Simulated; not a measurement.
**Single-point calculation, with input and output: Ga48O72Si (part 1 of 2)**

Ga48O72Si (defect cell, 121 atoms in the cell), computed with DFT, r2SCAN, PAW, plane waves.

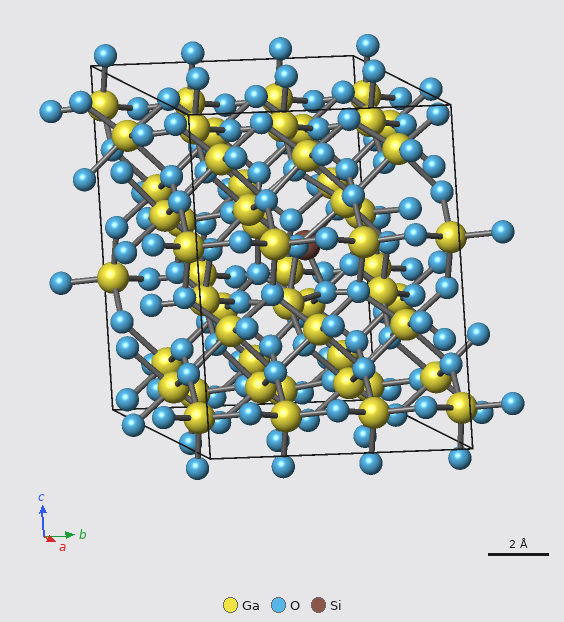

Figure 1. The structure as given in the input (ball-and-stick view of the cell of the calculation, seen slightly off an axis; bonded neighbours outside the cell are drawn too). An atom can appear more than once, as a periodic image.

Input file:
```yaml
crystal:
  lattice:
    - [12.277475, 0.000000, 0.000875]
    - [0.000000, 9.141769, 0.000000]
    - [-2.757181, 0.000000, 11.289146]
  atoms:
    - { symbol: Ga, position: [0.411822, 0.166482, 0.102039] }
    - { symbol: Ga, position: [0.405938, 0.157750, 0.600864] }
    - { symbol: Ga, position: [0.410431, 0.499638, 0.100468] }
    - { symbol: Ga, position: [0.368517, 0.464737, 0.581944] }
    - { symbol: Ga, position: [0.410572, 0.831363, 0.103990] }
    - { symbol: Ga, position: [0.403827, 0.843387, 0.604204] }
    - { symbol: Ga, position: [0.158065, 0.162017, 0.153282] }
    - { symbol: Ga, position: [0.159354, 0.165012, 0.656529] }
    - { symbol: Ga, position: [0.156090, 0.495015, 0.150416] }
    - { symbol: Ga, position: [0.155832, 0.499174, 0.660427] }
    - { symbol: Ga, position: [0.155987, 0.832514, 0.154096] }
    - { symbol: Ga, position: [0.158518, 0.833229, 0.656679] }
    - { symbol: Ga, position: [0.090614, 0.000768, 0.397176] }
    - { symbol: Ga, position: [0.092581, 0.002569, 0.897062] }
    - { symbol: Ga, position: [0.097852, 0.332681, 0.397166] }
    - { symbol: Ga, position: [0.092273, 0.332669, 0.896215] }
    - { symbol: Ga, position: [0.090156, 0.665942, 0.398506] }
    - { symbol: Ga, position: [0.091726, 0.666865, 0.897278] }
    - { symbol: Ga, position: [0.908834, 0.000848, 0.106086] }
    - { symbol: Ga, position: [0.908991, 0.001448, 0.602407] }
    - { symbol: Ga, position: [0.910830, 0.330708, 0.101435] }
    - { symbol: Ga, position: [0.906954, 0.332253, 0.600418] }
    - { symbol: Ga, position: [0.910945, 0.665698, 0.101931] }
    - { symbol: Ga, position: [0.914416, 0.667376, 0.598537] }
    - { symbol: Ga, position: [0.658928, 0.000630, 0.159217] }
    - { symbol: Ga, position: [0.662767, 0.007887, 0.658537] }
    - { symbol: Ga, position: [0.661477, 0.331628, 0.150150] }
    - { symbol: Ga, position: [0.652470, 0.331786, 0.664673] }
    - { symbol: Ga, position: [0.661449, 0.667561, 0.152198] }
    - { symbol: Ga, position: [0.685808, 0.692113, 0.681889] }
    - { symbol: Ga, position: [0.340902, 0.991524, 0.341201] }
    - { symbol: Ga, position: [0.340479, 0.000088, 0.844993] }
    - { symbol: Ga, position: [0.333602, 0.322899, 0.332861] }
    - { symbol: Ga, position: [0.341205, 0.332062, 0.842342] }
    - { symbol: Ga, position: [0.322779, 0.658225, 0.334030] }
    - { symbol: Ga, position: [0.341087, 0.666917, 0.843071] }
    - { symbol: Ga, position: [0.588515, 0.162115, 0.398015] }
    - { symbol: Ga, position: [0.588678, 0.166791, 0.897510] }
    - { symbol: Ga, position: [0.601445, 0.477554, 0.380083] }
    - { symbol: Ga, position: [0.589531, 0.501874, 0.894209] }
    - { symbol: Ga, position: [0.603248, 0.835575, 0.404600] }
    - { symbol: Ga, position: [0.590579, 0.835720, 0.899384] }
    - { symbol: Ga, position: [0.841120, 0.167931, 0.344047] }
    - { symbol: Ga, position: [0.842928, 0.169994, 0.843370] }
    - { symbol: Ga, position: [0.847272, 0.499451, 0.339487] }
    - { symbol: Ga, position: [0.845720, 0.499507, 0.844472] }
    - { symbol: Ga, position: [0.842413, 0.833621, 0.343137] }
    - { symbol: Ga, position: [0.850277, 0.843011, 0.854882] }
    - { symbol: O, position: [0.332913, 0.158872, 0.442362] }
    - { symbol: O, position: [0.335363, 0.167129, 0.945834] }
    - { symbol: O, position: [0.289570, 0.481826, 0.423594] }
    - { symbol: O, position: [0.335889, 0.500443, 0.944145] }
    - { symbol: O, position: [0.336866, 0.820120, 0.446107] }
    - { symbol: O, position: [0.336080, 0.832201, 0.946691] }
    - { symbol: O, position: [0.328232, 0.160217, 0.217182] }
    - { symbol: O, position: [0.326182, 0.162698, 0.719806] }
    - { symbol: O, position: [0.326233, 0.498435, 0.216588] }
    - { symbol: O, position: [0.322921, 0.497733, 0.719529] }
    - { symbol: O, position: [0.327332, 0.826389, 0.220526] }
    - { symbol: O, position: [0.326367, 0.831164, 0.720380] }
    - { symbol: O, position: [0.004803, 0.169001, 0.375172] }
    - { symbol: O, position: [0.004437, 0.167866, 0.871015] }
    - { symbol: O, position: [0.007043, 0.496609, 0.372852] }
    - { symbol: O, position: [0.006234, 0.499339, 0.871843] }
    - { symbol: O, position: [0.003661, 0.833368, 0.373333] }
    - { symbol: O, position: [0.007254, 0.835426, 0.872933] }
    - { symbol: O, position: [0.168354, 0.997473, 0.053464] }
    - { symbol: O, position: [0.169030, 0.998430, 0.554034] }
    - { symbol: O, position: [0.169261, 0.329900, 0.051395] }
    - { symbol: O, position: [0.173237, 0.332713, 0.556120] }
    - { symbol: O, position: [0.166487, 0.665118, 0.053569] }
    - { symbol: O, position: [0.165012, 0.665141, 0.555664] }
    - { symbol: O, position: [0.833228, 0.001150, 0.445407] }
    - { symbol: O, position: [0.836331, 0.007686, 0.949234] }
    - { symbol: O, position: [0.827151, 0.338167, 0.443880] }
    - { symbol: O, position: [0.834751, 0.334963, 0.944385] }
    - { symbol: O, position: [0.833439, 0.663551, 0.443770] }
    - { symbol: O, position: [0.836952, 0.668139, 0.944503] }
    - { symbol: O, position: [0.173372, 0.994468, 0.280334] }
    - { symbol: O, position: [0.173573, 0.999172, 0.780505] }
    - { symbol: O, position: [0.166832, 0.321924, 0.269637] }
    - { symbol: O, position: [0.173278, 0.331470, 0.780065] }
    - { symbol: O, position: [0.163184, 0.668286, 0.273682] }
    - { symbol: O, position: [0.172954, 0.667058, 0.780888] }
    - { symbol: O, position: [0.826335, 0.000046, 0.221176] }
    - { symbol: O, position: [0.830468, 0.006359, 0.722310] }
    - { symbol: O, position: [0.828457, 0.330688, 0.217661] }
    - { symbol: O, position: [0.822585, 0.339218, 0.715376] }
    - { symbol: O, position: [0.829428, 0.666845, 0.218175] }
    - { symbol: O, position: [0.839772, 0.665087, 0.722405] }
    - { symbol: O, position: [0.497099, 0.998390, 0.129011] }
    - { symbol: O, position: [0.499491, 0.000250, 0.626909] }
    - { symbol: O, position: [0.498747, 0.333928, 0.130652] }
    - { symbol: O, position: [0.488315, 0.323978, 0.633179] }
    - { symbol: O, position: [0.498897, 0.664989, 0.136623] }
    - { symbol: O, position: [0.526074, 0.712767, 0.637757] }
    - { symbol: O, position: [0.505364, 0.991361, 0.376051] }
    - { symbol: O, position: [0.502621, 0.000126, 0.870320] }
    - { symbol: O, position: [0.499079, 0.331073, 0.374739] }
    - { symbol: O, position: [0.503788, 0.334674, 0.873958] }
    - { symbol: O, position: [0.509080, 0.655847, 0.394957] }
    - { symbol: O, position: [0.503812, 0.669266, 0.868834] }
    - { symbol: O, position: [0.666290, 0.163909, 0.053421] }
    - { symbol: O, position: [0.664043, 0.174176, 0.555460] }
    - { symbol: O, position: [0.667107, 0.500938, 0.050033] }
    - { symbol: O, position: [0.637235, 0.511631, 0.551556] }
    - { symbol: O, position: [0.666902, 0.835233, 0.055282] }
    - { symbol: O, position: [0.684652, 0.840982, 0.559516] }
    - { symbol: O, position: [0.671661, 0.167253, 0.281284] }
    - { symbol: O, position: [0.673267, 0.170115, 0.782959] }
    - { symbol: O, position: [0.679100, 0.500308, 0.270717] }
    - { symbol: O, position: [0.674311, 0.507270, 0.778819] }
    - { symbol: O, position: [0.674077, 0.829249, 0.281500] }
    - { symbol: O, position: [0.684234, 0.846961, 0.792447] }
    - { symbol: O, position: [0.996996, 0.164543, 0.126344] }
    - { symbol: O, position: [0.996771, 0.168211, 0.625476] }
    - { symbol: O, position: [0.996021, 0.497969, 0.124899] }
    - { symbol: O, position: [0.996230, 0.497140, 0.625422] }
    - { symbol: O, position: [0.994877, 0.834208, 0.124502] }
    - { symbol: O, position: [0.997253, 0.835677, 0.626689] }
    - { symbol: Si, position: [0.507415, 0.590277, 0.533688] }
  symmetry: { detect: false }
kpoints:
  mp_grid: { grid: [1, 1, 1], shift: [0.25, 0.25, 0.25] }
hamiltonian:
  xc: r2scan
scf:
  occupations: { method: fermi_dirac, width: 0.01 }
output:
  forces: true
  eigenvalues: true
  populations: true
  eigenstates: { kpoints: [[0.25, 0.25, 0.25]], e_range: [-6.0, 6.0], localisation: true }
```

Run on 1 × NVIDIA H100 80GB HBM3, 4 threads of AMD EPYC, 45 GiB of memory available, shared host.

Run as:
```bash
dft run in.yaml --threads 4 --pin off --max-ram 42750MiB --runs-dir r --events-out ev --progress --plain --backend cuda --devices 0, --max-vram 37GiB
```

Output:
```
Pseudopotentials: kind: paw
Functional definition: r2SCAN
  parameter k0 = 0.174
  parameter k1 = 0.065
  parameter a1 = 4.9479
  exchange = r2scan_x(k0 = k0, k1 = k1, a1 = a1)
  correlation = r2scan_c
Crystal: 121 atoms, lattice volume = 1267.091 Å³
Basis set: ecut = 500 eV, 32143 PW (Γ), exchange–correlation on 360×288×360 points (64 copies of the dense FFT grid, shifted against one another)
Bands: 651, of which v1, the nominal top of the filled ones, is band 530 counted from 1 (529 counted from 0)
Symmetry: 1 space group operations
k-points: 1
Non-local potential: Ga, projectors of the file, l = 0: 2, l = 1: 2, l = 2: 3, l = 3: 1
Non-local potential: O, projectors of the file, l = 0: 2, l = 1: 2, l = 2: 1
Non-local potential: Si, projectors of the file, l = 0: 2, l = 1: 2, l = 2: 2
PAW form: soft (Blöchl's): semilocal exchange-correlation on the pseudo side does not see the compensation charge
PAW frozen core: Ga, regenerated for the run's functional (the file was generated under x = pbe(κ = 0.804, μ = 0.2195149727645171), c = pbe(β = 0.06672455060314922))
PAW frozen core: O, regenerated for the run's functional (the file was generated under x = pbe(κ = 0.804, μ = 0.2195149727645171), c = pbe(β = 0.06672455060314922))
PAW frozen core: Si, regenerated for the run's functional (the file was generated under x = pbe(κ = 0.804, μ = 0.2195149727645171), c = pbe(β = 0.06672455060314922))
PAW one-centre angular grid: Ga, 590 points (default); XC on 160 Gauss nodes
PAW one-centre angular grid: O, 302 points (default); XC on 160 Gauss nodes
PAW one-centre angular grid: Si, 302 points (default); XC on 160 Gauss nodes
Initial density: superposition of atomic densities (neutral atoms: chi_scale 0, normalization atom), corrected by the library's trained network
Initial wavefunctions: pseudopotential atomic-orbital guess
Functional: x = r2scan, c = r2scan; τ floored in thin density (d = 2e-4 eV/Å³)
SCF iter   1: F=—  HF=-223564.167572 eV  |F-HF|=—  |Δ(HF+E_count)|=         —  Δρ=1.30e-2  dr2=1.00e0  dr2_τ=4.80e0  ethr=1.77e-3  ⟨swp⟩=6.0  Hψ=2793  notcnv=0  defer=7
preconditioner: auto → Resta (q_TF=auto, 2.648 Å⁻¹)  ε∞=4.3  [insulator: Δε(μ)=0.710 eV  Ē_g=18.829 eV  σ=0.010 eV  W_gap=1.00  n_scr=390 (ndim 8)  ℏωp=34.0 eV  f_vac=0.013  D(μ)=0.00/eV (n_scr^D=0)  ε∞_Penn≈4.3]
SCF iter   2: F=—  HF=-223566.248720 eV  |F-HF|=—  |Δ(HF+E_count)|=    2.08e0  Δρ=6.38e-3  dr2=3.00e-1  dr2_τ=1.15e-2  ethr=9.43e-5  ⟨swp⟩=3.0  Hψ=1293  notcnv=0  defer=114
SCF iter   3: F=—  HF=-223566.241130 eV  |F-HF|=—  |Δ(HF+E_count)|=   7.59e-3  Δρ=3.39e-3  dr2=5.29e-2  dr2_τ=5.84e-3  ethr=2.83e-5  ⟨swp⟩=2.0  Hψ=1000  notcnv=0  defer=114
SCF iter   4: F=—  HF=-223566.240970 eV  |F-HF|=—  |Δ(HF+E_count)|=   1.60e-4  Δρ=4.91e-4  dr2=2.32e-3  dr2_τ=6.50e-4  ethr=4.99e-6  ⟨swp⟩=2.0  Hψ=1002  notcnv=0  defer=114
SCF iter   5: F=—  HF=-223566.236794 eV  |F-HF|=—  |Δ(HF+E_count)|=   4.18e-3  Δρ=1.67e-4  dr2=1.99e-4  dr2_τ=2.89e-5  ethr=2.19e-7  ⟨swp⟩=2.0  Hψ=1067  notcnv=0  defer=114
SCF iter   6: F=—  HF=-223566.237000 eV  |F-HF|=—  |Δ(HF+E_count)|=   2.07e-4  Δρ=8.56e-5  dr2=7.70e-5  dr2_τ=1.06e-5  ethr=1.88e-8  ⟨swp⟩=2.0  Hψ=1067  notcnv=0  defer=114
SCF iter   7: F=—  HF=-223566.240707 eV  |F-HF|=—  |Δ(HF+E_count)|=   3.71e-3  Δρ=1.86e-5  dr2=4.08e-6  dr2_τ=3.33e-7  ethr=7.26e-9  ⟨swp⟩=2.0  Hψ=1178  notcnv=0  defer=114
SCF iter   8: F=—  HF=-223566.240709 eV  |F-HF|=—  |Δ(HF+E_count)|=   1.05e-6  Δρ=8.36e-6  dr2=7.80e-7  dr2_τ=7.92e-8  ethr=3.85e-10  ⟨swp⟩=2.0  Hψ=1067  notcnv=0  defer=114
SCF iter   9: F=—  HF=-223566.240709 eV  |F-HF|=—  |Δ(HF+E_count)|=   2.69e-8  Δρ=2.98e-6  dr2=1.11e-7  dr2_τ=8.66e-9  ethr=7.36e-11  ⟨swp⟩=2.0  Hψ=1067  notcnv=0  defer=114
SCF iter  10: F=-223566.240708 eV  HF=-223566.240709 eV  |F-HF|=7.83e-9  |Δ(HF+E_count)|=   6.52e-9  Δρ=1.16e-6  dr2=1.21e-8  dr2_τ=1.32e-9  ethr=9.43e-12  ⟨swp⟩=12.0  Hψ=3401  notcnv=0
SCF 1 converged in 10 iterations: F = -223566.240708 eV  dr2 = 1.21e-8
  greatest PAW one-centre occupation: 0.997 electrons in one spin orbital (limit 2), on the Ga atom at site 6 (counted from 0), in its partial waves of l = 2
```

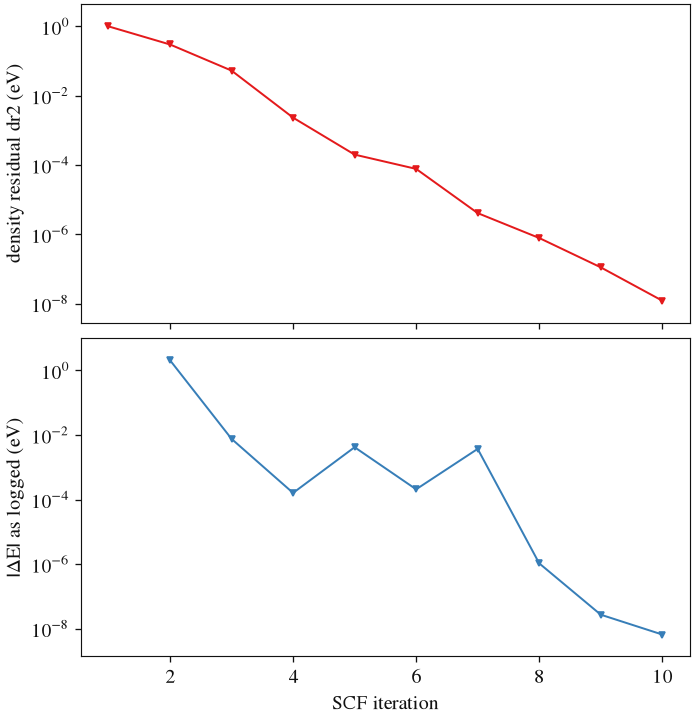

Figure 2. Convergence of the self-consistent field: density residual dr2 and size of the energy change against the SCF iteration. The residual falls at every step.

```
NSCF: frozen V_eff on 1 k-points
SCF converged after 10 iterations
Free energy (F): -223566.240708 eV
Harris-Foulkes:  -223566.240709 eV  (|F-HF|=7.83e-9)
Internal energy: -223566.240708 eV  (E = F + TS)
E sigma→0 (E₀):  -223566.240708 eV
Fermi energy:    11.955989 eV
--- Per-component energies (eV) ---
  E_band       = -1792.196754
  E_kinetic    = 18361.199779
  E_local      = -109630.916424  (includes V_loc(G=0)·N_el)
  E_nonlocal   = 24360.804831
  E_hartree    = 49394.047770
  E_xc         = -8273.212260
  E_vxc        = -10428.723748  (∫ρ·V_xc dr)
  E_paw        = -108699.541819  (= ΣΔE_a)
  E_vpaw       = -23866.671985  (= ΣTr[D̂ρ^β])
  E_aug_tail   = 0.072227  (compensation charges beyond the density's cutoff)
  E_vtau       = 623.961125  (kinetic-family band-sum trace: ∫τ·v_τ [+ j·A + Jᵃ·Aᵃ] dr)
  E_ewald      = -89044.971280
  E_core_change = -33.723532  (= ΣΔE_core)
  E_smearing   = -0.000000  (= −TS)
  E_closure    = 0.000000  (closes the sum)
  Σ components = -223566.240708   (vs F -223566.240708, Δ=0.00e0)
```

Run time: the r2SCAN single point behind this (121 atoms in its input) took 11 s (wall time) on one NVIDIA H100 GPU, with 4 threads of AMD EPYC 7R13. The machine was shared, and the program was a development build.
